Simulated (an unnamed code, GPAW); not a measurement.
**Screening of a field by a 6-layer slab of Cd(0001)**

How does a 6-layer slab of Cd(0001) screen a perpendicular field?

Main program and level: GPAW 26.7.0 and the unnamed code; unnamed-code plane waves; slab in vacuum with a dipole correction, relaxation; PAW set soft_1, in the first sound run; inputs show where later runs differ.

## (1) Set-up

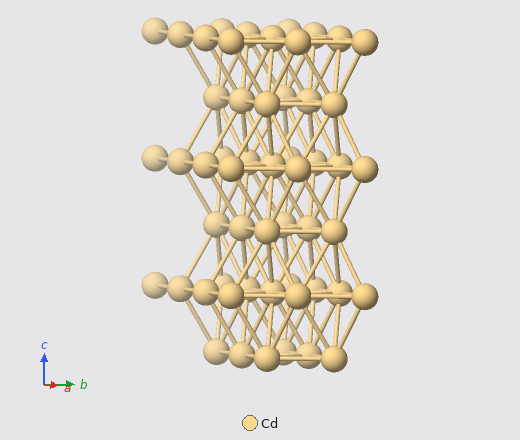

The cell as given, from the side, with the c axis up (cadmium orange). 3×2×1 cells are drawn. Some periodic images of atoms are drawn too.

The cell holds 6 atoms: 6 Cd. Its edges and angles: a = 2.980 Å, b = 2.980 Å, c = 32.051 Å, α = 90.0°, β = 90.0°, γ = 60.0°. Vacuum lies along c.

## (2) Relaxation

The atoms are relaxed first, since the surface dipole, and with it the work function, follows the positions of the outer layers. The lowest 3 atoms are held at bulk positions and keep their forces.

The input, input.yaml:

```yaml
crystal:
  lattice:
    - [2.98, 0.0, 0.0]
    - [1.49, 2.5807557033, 0.0]
    - [0.0, 0.0, 32.0507]
  atoms:
    - { symbol: Cd, position: [0.6666666667, 0.6666666667, 0.2808050994] }
    - { symbol: Cd, position: [0.0, 0.0, 0.3684830597] }
    - { symbol: Cd, position: [0.6666666667, 0.6666666667, 0.4561610199] }
    - { symbol: Cd, position: [0.0, 0.0, 0.5438389801] }
    - { symbol: Cd, position: [0.6666666667, 0.6666666667, 0.6315169403] }
    - { symbol: Cd, position: [0.0, 0.0, 0.7191949006] }
kpoints:
  mp_grid: { grid: [12, 12, 1] }
hamiltonian:
  xc: pbe
  pseudopotentials: { kind: paw, paw: { folder: soft_1 } }
scf:
  occupations: { method: fermi_dirac, width: 0.1 }
efield:
  axis: 3
  dipole_correction: true
  ramp_width: 0.05
relax:
  f_tol: 0.02
  max_steps: 60
  constraints: [{ sites: [0, 1, 2] }]
output:
  write_potential: true
  write_density: true
  volumetric_format: npy
```

On the command line:

```console
> dft run input.yaml --threads 4 --pin off --max-ram 8192MiB --backend cpu --events-out ev --progress --plain --runs-dir out
```

Numbers of over 12 decimals in the logs are rounded to 6 here.

The program printed:

```text
Engine: dft, x86_64-unknown-linux-gnu
Pseudopotentials: kind: paw
Pseudopotential: Cd, paw, valence charge 20, recommended cutoff 420 eV (normal), soft_1/Cd.paw
Functional definition: PBE
  parameter kappa = 0.804
  parameter beta = 0.066725
  exchange = pbe_x(kappa = kappa, mu = beta*pi^2/3)
  correlation = pbe_c(beta = beta)
Crystal: 6 atoms, lattice volume = 246.491 Å³
Basis set: ecut = 420 eV, 4715 PW (Γ), exchange–correlation on 40×40×432 points (8 copies of the dense FFT grid, shifted against one another)
Bands: 72, of which v1, the nominal top of the filled ones, is band 60 counted from 1 (59 counted from 0)
Symmetry: 6 space group operations
k-points: 19 of 144 (time reversal used)
Non-local potential: Cd, projectors of the file, l = 0: 3, l = 1: 2, l = 2: 2, l = 3: 1
PAW form: soft (Blöchl's): semilocal exchange-correlation on the pseudo side does not see the compensation charge
PAW one-centre angular grid: Cd, 590 points (default); XC on 64 Gauss nodes
Initial density: superposition of atomic densities (neutral atoms: chi_scale 0, normalization atom)
Initial wavefunctions: pseudopotential atomic-orbital guess
Functional: x = pbe(κ = 0.804, μ = 0.219515), c = pbe(β = 0.066725)
iter 1 solved again at ethr=1.07e-3 eV; its pass at ethr=3.10e-3 eV (dr2=1.28e0 eV) is discarded
SCF iter   1: F=—  HF=-49527.272295 eV  |F-HF|=—  |Δ(HF+E_count)|=         —  Δρ=2.09e-2  dr2=1.33e0  ethr=1.07e-3  p=0.000 e·Å  D=3.11e-13 V/Å  ΔV_dip=-0.00 eV  dr2_dipole=5.10e-12  V_vac-E_F(+/−)=3.65/3.65 eV  ⟨swp⟩=2.3  Hψ=7121  notcnv=0
efield: sawtooth ramp at fractional position 0.9750 (placed from the atoms, in the widest stretch of the axis that holds none; the zero of the levels goes with the place), width 0.0500; the density the first Hamiltonian is built on has a dipole p = 0.000 e·Å; the dipole correction subtracts the counter field D = 3.11e-13 V/Å, which shifts the + side's vacuum level by -0.00 eV against the − side's; the planar-averaged density in the ramp window peaks in size at 3.0e-6 e/Å³
preconditioner: auto → LDOS  [metal: Δε(μ)=0.107 eV  Ē_g=11.939 eV  σ=0.100 eV  W_gap=0.26  n_scr=24 (ndim 8)  ℏωp=20.1 eV  f_vac=0.458  D(μ)=1.54/eV (n_scr^D=10)  β→1.0]
SCF iter   2: F=—  HF=-49527.349626 eV  |F-HF|=—  |Δ(HF+E_count)|=   7.73e-2  Δρ=2.43e-2  dr2=1.06e0  ethr=1.07e-3  p=0.000 e·Å  D=1.46e-4 V/Å  ΔV_dip=-0.00 eV  dr2_dipole=3.36e-5  V_vac-E_F(+/−)=3.92/3.93 eV  ⟨swp⟩=3.0  Hψ=2761  notcnv=0
SCF iter   3: F=—  HF=-49526.962784 eV  |F-HF|=—  |Δ(HF+E_count)|=   3.87e-1  Δρ=4.70e-3  dr2=5.03e-2  ethr=8.85e-4  p=-0.000 e·Å  D=-8.49e-6 V/Å  ΔV_dip=0.00 eV  dr2_dipole=3.58e-7  V_vac-E_F(+/−)=3.79/3.79 eV  ⟨swp⟩=2.1  Hψ=2684  notcnv=0  defer=55
SCF iter   4: F=—  HF=-49526.949213 eV  |F-HF|=—  |Δ(HF+E_count)|=   1.36e-2  Δρ=6.22e-4  dr2=6.55e-4  ethr=4.19e-5  p=-0.000 e·Å  D=-9.56e-6 V/Å  ΔV_dip=0.00 eV  dr2_dipole=3.81e-8  V_vac-E_F(+/−)=3.81/3.81 eV  ⟨swp⟩=2.7  Hψ=2465  notcnv=0  defer=55
SCF iter   5: F=—  HF=-49526.949888 eV  |F-HF|=—  |Δ(HF+E_count)|=   6.75e-4  Δρ=3.33e-4  dr2=3.23e-4  ethr=5.46e-7  p=-0.000 e·Å  D=-5.71e-6 V/Å  ΔV_dip=0.00 eV  dr2_dipole=1.20e-7  V_vac-E_F(+/−)=3.80/3.80 eV  ⟨swp⟩=2.6  Hψ=2658  notcnv=0  defer=55
SCF iter   6: F=-49526.949805 eV  HF=-49526.949810 eV  |F-HF|=5.63e-6  |Δ(HF+E_count)|=   7.79e-5  Δρ=5.76e-5  dr2=7.96e-6  ethr=8.33e-9  p=-0.000 e·Å  D=-3.83e-6 V/Å  ΔV_dip=0.00 eV  dr2_dipole=7.98e-9  V_vac-E_F(+/−)=3.80/3.80 eV  ⟨swp⟩=9.9  Hψ=11728  notcnv=0
SCF 1 converged in 6 iterations: F = -49526.949805 eV  dr2 = 7.96e-6
  greatest PAW one-centre occupation: 1.000 electrons in one spin orbital (limit 2), on the Cd atom at site 4 (counted from 0), in its partial waves of l = 0
relax step   1: F+E_penalty+E_count = -49526.94980484 eV  Δ(F+E_penalty+E_count) = +0.000e0 eV  max|allowed force component| = 1.216e-1 eV/Å  Δτ_max = 0.0000 Å  (6 SCF iters, dr2 threshold 1.00e-5 eV, accepted)
Initial density: handed on by an earlier stage of this run
Initial wavefunctions: those handed on with the density
iter 1 solved again at ethr=1.19e-5 eV; its pass at ethr=3.10e-3 eV (dr2=1.43e-2 eV) is discarded
SCF iter   1: F=—  HF=-49526.967081 eV  |F-HF|=—  |Δ(HF+E_count)|=         —  Δρ=2.53e-3  dr2=1.50e-2  ethr=1.19e-5  p=-0.000 e·Å  D=-3.78e-6 V/Å  ΔV_dip=0.00 eV  dr2_dipole=1.20e-3  V_vac-E_F(+/−)=3.82/3.82 eV  ⟨swp⟩=2.0  Hψ=5178  notcnv=0  defer=51
efield: sawtooth ramp at fractional position 0.9750 (handed on by an earlier solve), width 0.0500; the density the first Hamiltonian is built on has a dipole p = -0.000 e·Å; the dipole correction subtracts the counter field D = -3.78e-6 V/Å, which shifts the + side's vacuum level by +0.00 eV against the − side's; the planar-averaged density in the ramp window peaks in size at 1.9e-6 e/Å³
preconditioner: auto → LDOS  [metal: Δε(μ)=0.024 eV  Ē_g=12.308 eV  σ=0.100 eV  W_gap=0.06  n_scr=24 (ndim 8)  ℏωp=20.1 eV  f_vac=0.451  D(μ)=1.58/eV (n_scr^D=10)  β→1.0]
SCF iter   2: F=—  HF=-49526.969416 eV  |F-HF|=—  |Δ(HF+E_count)|=   2.34e-3  Δρ=1.42e-3  dr2=1.13e-2  ethr=1.19e-5  p=0.002 e·Å  D=1.21e-3 V/Å  ΔV_dip=-0.04 eV  dr2_dipole=2.58e-3  V_vac-E_F(+/−)=3.77/3.81 eV  ⟨swp⟩=2.1  Hψ=2226  notcnv=0  defer=51
SCF iter   3: F=—  HF=-49526.967316 eV  |F-HF|=—  |Δ(HF+E_count)|=   2.10e-3  Δρ=2.70e-4  dr2=3.57e-4  ethr=9.44e-6  p=0.000 e·Å  D=1.52e-4 V/Å  ΔV_dip=-0.00 eV  dr2_dipole=1.30e-4  V_vac-E_F(+/−)=3.80/3.81 eV  ⟨swp⟩=2.0  Hψ=2000  notcnv=0  defer=51
SCF iter   4: F=—  HF=-49526.967431 eV  |F-HF|=—  |Δ(HF+E_count)|=   1.16e-4  Δρ=9.31e-5  dr2=3.32e-5  ethr=2.97e-7  p=0.000 e·Å  D=2.32e-4 V/Å  ΔV_dip=-0.01 eV  dr2_dipole=2.17e-6  V_vac-E_F(+/−)=3.80/3.81 eV  ⟨swp⟩=2.0  Hψ=2064  notcnv=0  defer=51
SCF iter   5: F=—  HF=-49526.967424 eV  |F-HF|=—  |Δ(HF+E_count)|=   7.92e-6  Δρ=3.07e-5  dr2=2.67e-6  ethr=2.77e-8  p=0.000 e·Å  D=1.48e-4 V/Å  ΔV_dip=-0.00 eV  dr2_dipole=3.56e-7  V_vac-E_F(+/−)=3.80/3.81 eV  ⟨swp⟩=2.0  Hψ=2073  notcnv=0  defer=51
SCF iter   6: F=-49526.967423 eV  HF=-49526.967423 eV  |F-HF|=1.19e-8  |Δ(HF+E_count)|=   1.62e-7  Δρ=5.95e-6  dr2=6.30e-8  ethr=7.70e-10  p=0.000 e·Å  D=1.57e-4 V/Å  ΔV_dip=-0.01 eV  dr2_dipole=7.96e-9  V_vac-E_F(+/−)=3.80/3.81 eV  ⟨swp⟩=10.1  Hψ=9783  notcnv=0
SCF 2 converged in 6 iterations: F = -49526.967423 eV  dr2 = 6.30e-8
  greatest PAW one-centre occupation: 1.000 electrons in one spin orbital (limit 2), on the Cd atom at site 1 (counted from 0), in its partial waves of l = 0
relax step   2: F+E_penalty+E_count = -49526.96742335 eV  Δ(F+E_penalty+E_count) = -1.762e-2 eV  max|allowed force component| = 3.764e-2 eV/Å  Δτ_max = 0.1907 Å  (6 SCF iters, dr2 threshold 9.24e-7 eV, accepted)
SCF iter   1: F=—  HF=-49526.974415 eV  |F-HF|=—  |Δ(HF+E_count)|=         —  Δρ=2.30e-3  dr2=1.15e-2  ethr=1.00e-4  p=0.000 e·Å  D=1.57e-4 V/Å  ΔV_dip=-0.01 eV  dr2_dipole=3.45e-4  V_vac-E_F(+/−)=3.82/3.83 eV  ⟨swp⟩=6.8  Hψ=3882  notcnv=0  defer=54
efield: sawtooth ramp at fractional position 0.9750 (handed on by an earlier solve), width 0.0500; the density the first Hamiltonian is built on has a dipole p = 0.000 e·Å; the dipole correction subtracts the counter field D = 1.57e-4 V/Å, which shifts the + side's vacuum level by -0.01 eV against the − side's; the planar-averaged density in the ramp window peaks in size at 1.1e-6 e/Å³
preconditioner: auto → LDOS  [metal: Δε(μ)=0.060 eV  Ē_g=12.271 eV  σ=0.100 eV  W_gap=0.15  n_scr=24 (ndim 8)  ℏωp=20.1 eV  f_vac=0.446  D(μ)=1.52/eV (n_scr^D=10)  β→1.0]
SCF iter   2: F=—  HF=-49526.976367 eV  |F-HF|=—  |Δ(HF+E_count)|=   1.95e-3  Δρ=1.33e-3  dr2=9.68e-3  ethr=9.60e-6  p=0.001 e·Å  D=8.90e-4 V/Å  ΔV_dip=-0.03 eV  dr2_dipole=2.07e-3  V_vac-E_F(+/−)=3.79/3.82 eV  ⟨swp⟩=2.1  Hψ=2495  notcnv=0  defer=55
SCF iter   3: F=—  HF=-49526.974595 eV  |F-HF|=—  |Δ(HF+E_count)|=   1.77e-3  Δρ=1.99e-4  dr2=1.78e-4  ethr=8.06e-6  p=-0.000 e·Å  D=-1.03e-4 V/Å  ΔV_dip=0.00 eV  dr2_dipole=1.46e-5  V_vac-E_F(+/−)=3.82/3.81 eV  ⟨swp⟩=2.0  Hψ=2007  notcnv=0  defer=55
SCF iter   4: F=—  HF=-49526.974579 eV  |F-HF|=—  |Δ(HF+E_count)|=   1.55e-5  Δρ=1.11e-4  dr2=4.41e-5  ethr=1.48e-7  p=0.000 e·Å  D=4.56e-5 V/Å  ΔV_dip=-0.00 eV  dr2_dipole=8.65e-7  V_vac-E_F(+/−)=3.81/3.81 eV  ⟨swp⟩=3.0  Hψ=2454  notcnv=0  defer=55
SCF iter   5: F=—  HF=-49526.974657 eV  |F-HF|=—  |Δ(HF+E_count)|=   7.78e-5  Δρ=2.63e-5  dr2=2.58e-6  ethr=3.68e-8  p=-0.000 e·Å  D=-2.14e-5 V/Å  ΔV_dip=0.00 eV  dr2_dipole=4.51e-7  V_vac-E_F(+/−)=3.81/3.81 eV  ⟨swp⟩=2.0  Hψ=2111  notcnv=0  defer=55
SCF iter   6: F=-49526.974656 eV  HF=-49526.974656 eV  |F-HF|=6.76e-8  |Δ(HF+E_count)|=   5.34e-7  Δρ=5.34e-6  dr2=9.62e-8  ethr=8.33e-11  p=-0.000 e·Å  D=-2.68e-5 V/Å  ΔV_dip=0.00 eV  dr2_dipole=1.62e-8  V_vac-E_F(+/−)=3.81/3.81 eV  ⟨swp⟩=8.1  Hψ=10146  notcnv=0
SCF 3 converged in 6 iterations: F = -49526.974656 eV  dr2 = 9.62e-8
relax step   3: F+E_penalty+E_count = -49526.97465630 eV  Δ(F+E_penalty+E_count) = -7.233e-3 eV  max|allowed force component| = 1.362e-2 eV/Å  Δτ_max = 0.1478 Å  (6 SCF iters, accepted)
SCF iter   1: F=—  HF=-49526.975718 eV  |F-HF|=—  |Δ(HF+E_count)|=         —  Δρ=1.37e-3  dr2=4.04e-3  ethr=3.40e-5  p=-0.000 e·Å  D=-2.67e-5 V/Å  ΔV_dip=0.00 eV  dr2_dipole=9.62e-5  V_vac-E_F(+/−)=3.83/3.83 eV  ⟨swp⟩=5.9  Hψ=3458  notcnv=0  defer=54
efield: sawtooth ramp at fractional position 0.9750 (handed on by an earlier solve), width 0.0500; the density the first Hamiltonian is built on has a dipole p = -0.000 e·Å; the dipole correction subtracts the counter field D = -2.67e-5 V/Å, which shifts the + side's vacuum level by +0.00 eV against the − side's; the planar-averaged density in the ramp window peaks in size at 4.4e-6 e/Å³
preconditioner: auto → LDOS  [metal: Δε(μ)=0.107 eV  Ē_g=12.252 eV  σ=0.100 eV  W_gap=0.26  n_scr=24 (ndim 8)  ℏωp=20.1 eV  f_vac=0.444  D(μ)=1.48/eV (n_scr^D=10)  β→1.0]
SCF iter   2: F=—  HF=-49526.976393 eV  |F-HF|=—  |Δ(HF+E_count)|=   6.74e-4  Δρ=7.80e-4  dr2=3.32e-3  ethr=3.37e-6  p=0.001 e·Å  D=4.18e-4 V/Å  ΔV_dip=-0.01 eV  dr2_dipole=6.62e-4  V_vac-E_F(+/−)=3.80/3.82 eV  ⟨swp⟩=2.1  Hψ=2433  notcnv=0  defer=54
SCF iter   3: F=—  HF=-49526.975778 eV  |F-HF|=—  |Δ(HF+E_count)|=   6.15e-4  Δρ=1.56e-4  dr2=8.67e-5  ethr=2.77e-6  p=-0.000 e·Å  D=-1.51e-4 V/Å  ΔV_dip=0.00 eV  dr2_dipole=2.26e-5  V_vac-E_F(+/−)=3.82/3.82 eV  ⟨swp⟩=2.0  Hψ=1938  notcnv=0  defer=54
SCF iter   4: F=—  HF=-49526.975876 eV  |F-HF|=—  |Δ(HF+E_count)|=   9.80e-5  Δρ=6.91e-5  dr2=1.61e-5  ethr=7.23e-8  p=-0.000 e·Å  D=-9.41e-5 V/Å  ΔV_dip=0.00 eV  dr2_dipole=1.50e-7  V_vac-E_F(+/−)=3.82/3.82 eV  ⟨swp⟩=2.8  Hψ=2234  notcnv=0  defer=54
SCF iter   5: F=—  HF=-49526.975872 eV  |F-HF|=—  |Δ(HF+E_count)|=   4.16e-6  Δρ=1.62e-5  dr2=8.03e-7  ethr=1.34e-8  p=-0.000 e·Å  D=-1.43e-4 V/Å  ΔV_dip=0.00 eV  dr2_dipole=9.28e-8  V_vac-E_F(+/−)=3.82/3.82 eV  ⟨swp⟩=2.0  Hψ=2114  notcnv=0  defer=54
SCF iter   6: F=-49526.975872 eV  HF=-49526.975872 eV  |F-HF|=1.63e-8  |Δ(HF+E_count)|=   1.10e-8  Δρ=3.31e-6  dr2=1.81e-8  ethr=8.33e-11  p=-0.000 e·Å  D=-1.39e-4 V/Å  ΔV_dip=0.00 eV  dr2_dipole=3.64e-10  V_vac-E_F(+/−)=3.82/3.82 eV  ⟨swp⟩=9.8  Hψ=9299  notcnv=0
SCF 4 converged in 6 iterations: F = -49526.975872 eV  dr2 = 1.81e-8
relax step   4: F+E_penalty+E_count = -49526.97587213 eV  Δ(F+E_penalty+E_count) = -1.216e-3 eV  max|allowed force component| = 1.368e-3 eV/Å  Δτ_max = 0.0861 Å  (6 SCF iters, accepted)
NSCF: frozen V_eff on 19 k-points
the band table was solved once a step of the walk had ended and its energy, with any forces and stress, was formed, with the checks that follow a solve (6899 applications of the Hamiltonian). They found nothing against the state; the energy, forces and stress were not computed again (output.eigenvalues in the input reference)
WARN: The input density's exchange-correlation potential varies sharply where the density is thin. Do not read a vacuum level from v_tot or v_xc, or from such a field of the output density. On a cell that repeats whose density bears no net charge and no dipole along the vacuum's axis use v_es (v_loc + v_h of the components); under efield.dipole_correction with no amplitude use v_es + v_field, which holds any external [...]
SCF converged after 6 iterations
Free energy (F): -49526.975872 eV
Harris-Foulkes:  -49526.975872 eV  (|F-HF|=1.63e-8)
Internal energy: -49526.926832 eV  (E = F + TS)
E sigma→0 (E₀):  -49526.951352 eV
Entropy (-TS):   -0.049040 eV (-8.173 meV/atom)
Fermi energy:    5.945170 eV
Dipole field:    D = -0.000162 V/Å  (p = -0.000221 e·Å, saw-weighted, corrected)
Work function:   Φ+ = 3.8209 eV   Φ− = 3.8157 eV
Levels:          The Fermi level and band energies are counted from a zero that moves with the ramp; work functions are not
--- Per-component energies (eV) ---
  E_band       = -3416.184029
  E_kinetic    = 2643.180723
  E_local      = -212267.441274  (includes V_loc(G=0)·N_el)
  E_nonlocal   = 709.478980
  E_hartree    = 105004.021107
  E_xc         = -942.764481
  E_vxc        = -1181.083727  (∫ρ·V_xc dr)
  E_paw        = -24585.777549  (= ΣΔE_a)
  E_vpaw       = -3328.385583  (= ΣTr[D̂ρ^β])
  E_aug_tail   = 0.002235  (compensation charges beyond the density's cutoff)
  E_efield     = 0.000000  (sawtooth field / dipole correction)
  E_vefield    = 0.002882  (∫n·V_field dr)
  E_ewald      = 79912.373426
  E_smearing   = -0.049040  (= −TS)
  E_closure    = 0.000000  (closes the sum)
  Σ components = -49526.975872   (vs F -49526.975872, Δ=0.00e0)
--- Forces (eV/Å), atoms counted from 1 ---
  atom   1  Cd     0.00000000    -0.00000000    -0.11615362
  atom   2  Cd    -0.00000000     0.00000000    -0.01772703
  atom   3  Cd    -0.00000000    -0.00000000     0.13233943
  atom   4  Cd     0.00000000     0.00000000    -0.00016624
  atom   5  Cd    -0.00000000    -0.00000000     0.00136762
  atom   6  Cd    -0.00000000     0.00000000     0.00029130
  max |Σ_I F_I| component: 4.85e-5 eV/Å
--- Band table (eV; the first three rows and the last of 19) ---
  k-point 0: bands = [... 56 lower, -1.5361, -0.6743, 0.5135, 1.7468, 3.5303, 5.0897, 6.9161, 8.5213, ... 8 higher]
  k-point 1: bands = [... 56 lower, -1.3534, -0.4959, 0.6784, 1.8801, 3.7672, 5.2855, 7.0893, 8.6829, ... 8 higher]
  k-point 2: bands = [... 56 lower, -0.8360, 0.0155, 1.1599, 2.2875, 4.4409, 5.8602, 7.6000, 9.1604, ... 8 higher]
  k-point 18: bands = [... 56 lower, 6.5212, 6.5332, 6.5524, 6.9724, 7.0593, 7.1281, 7.5718, 7.8573, ... 8 higher]
--- Relaxed structure (4 steps of the walk, 4 accepted, 0 SCFs on fresh bases) ---
  F+E_penalty+E_count = -49526.97587213 eV   max|allowed force component| = 1.368e-3 eV/Å
  atoms:
    - { symbol: Cd, position: [0.666667, 0.666667, 0.280805] }
    - { symbol: Cd, position: [0.0, 0.0, 0.368483] }
    - { symbol: Cd, position: [0.666667, 0.666667, 0.456161] }
    - { symbol: Cd, position: [-1.0864143233788544e-18, 2.1728286467577076e-18, 0.548567] }
    - { symbol: Cd, position: [0.666667, 0.666667, 0.641229] }
    - { symbol: Cd, position: [-3.0437734173779287e-18, 6.087546834755851e-18, 0.732440] }
```

Run time: 18 s. Hardware: 4 threads of Intel Xeon Platinum 8375C at 2.90GHz (Ice Lake), shared host; peak memory 0.82 GiB.

Step by step:

```tsv
step	energy less that of the first step (eV)	largest force component (eV/Å)
1	0.0000	0.1216
2	-0.0176	0.0376
3	-0.0249	0.0136
4	-0.0261	0.0014
```

The run keeps the 6 symmetry operations that it works with, so distortions that break them were not tested.

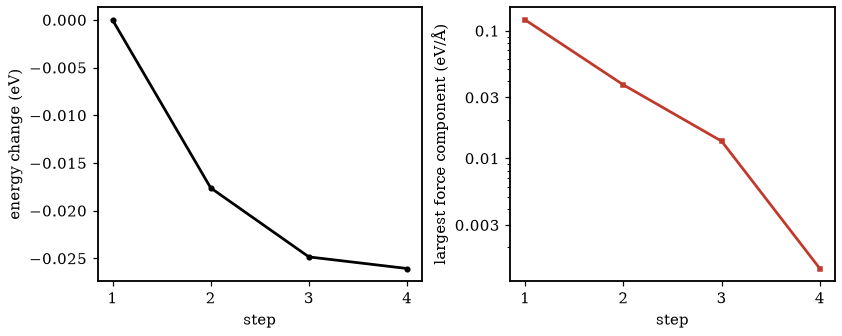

Energy and largest force along the relaxation.

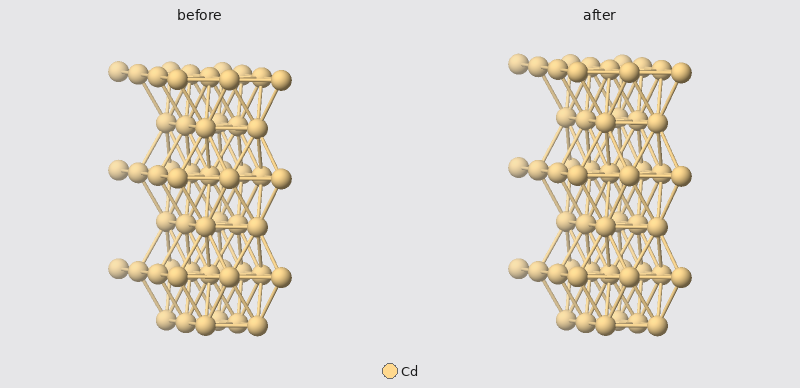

Before and after, at one scale.

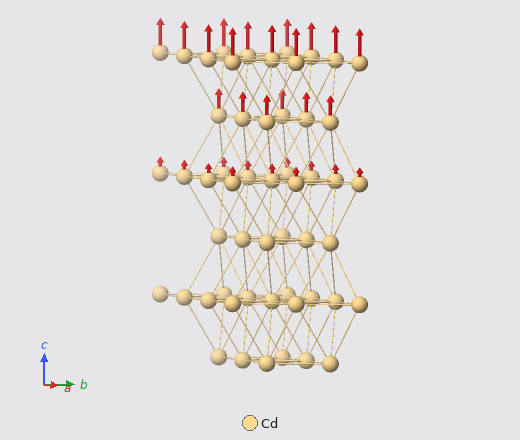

Displacements in the relaxation, exaggerated; the longest in the cell stands for 0.42 Å. 3×2×1 cells are drawn. Some periodic images of atoms are drawn too.

The atoms that moved most (Å):

```tsv
atom	dx	dy	dz	length
Cd6	0.000	0.000	0.425	0.425
Cd5	0.000	0.000	0.311	0.311
Cd4	0.000	0.000	0.152	0.152
```

Final coordinates:

```
Cd
1.0
     2.98000    0.00000    0.00000
     1.49000    2.58076    0.00000
     0.00000    0.00000   32.05070
Cd
6
Direct
  0.66667 0.66667 0.28081
  0.00000 0.00000 0.36848
  0.66667 0.66667 0.45616
  0.00000 0.00000 0.54857
  0.66667 0.66667 0.64123
  0.00000 0.00000 0.73244
```

This step gave:

* free energy: -49526.9759 eV
* smearing term TS: 0.04904 eV
* symmetry operations: 6
* upper work function: 3.821 eV
* lower work function: 3.816 eV
* dipole along the normal: -2.21e-4 e·Å
* dipole field: -1.62e-4 V/Å
* vacuum level above: 9.766 eV
* vacuum level below: 9.761 eV

The electrostatic potential energy of an electron (with the applied field's), less the Fermi level, planar mean oscillates, so the rows of the table below give means over windows of 2.89 Å about each position, cut where the curve ends. Its maxima inside the range that stand out by 2 % of the span (Å: eV): 10.4: 1.12, 13.2: 1.09, 16.2: 1.60, 19.1: 1.63, 22.0: 1.55. Its minima: 9.1: -11.8, 11.9: -12.0, 14.7: -11.9, 17.5: -11.8, 20.6: -11.8, 23.4: -11.7.

Table of electrostatic potential energy of an electron (with the applied field's), less the Fermi level, planar mean by z; means over each step:

```tsv
z (Å)	electrostatic potential energy of an electron (with the applied field's), less the Fermi level, planar mean (eV)
1.45	3.82
4.33	3.81
7.22	1.10
10.11	-5.32
13.00	-5.43
15.89	-4.60
18.78	-4.55
21.67	-4.72
24.56	-2.37
27.45	3.81
30.34	3.82
```

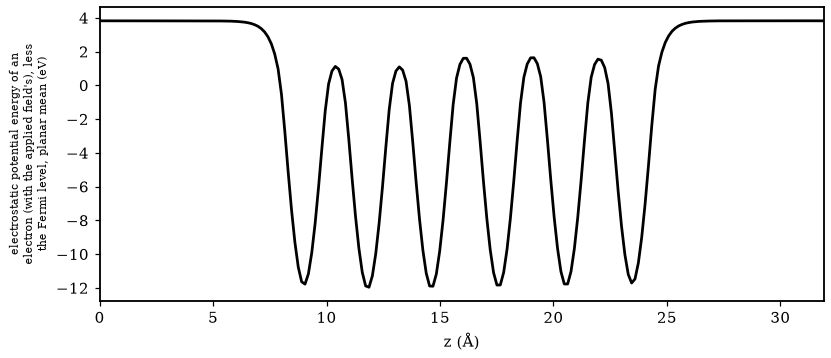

Electrostatic potential energy of an electron (with the applied field's), less the Fermi level, planar mean, plotted against z.

(Continued in part 2 of 3.)

[Logs are printed without paths, hosts, clocks, repeated set-up lines and the standing remarks that a program may print on its own settings, such as how far it seeks lower states.]

[Hosts, paths, dates, database ids (printed as entryN), source tags and the programs' standing remarks are cut or masked in the printed files.]
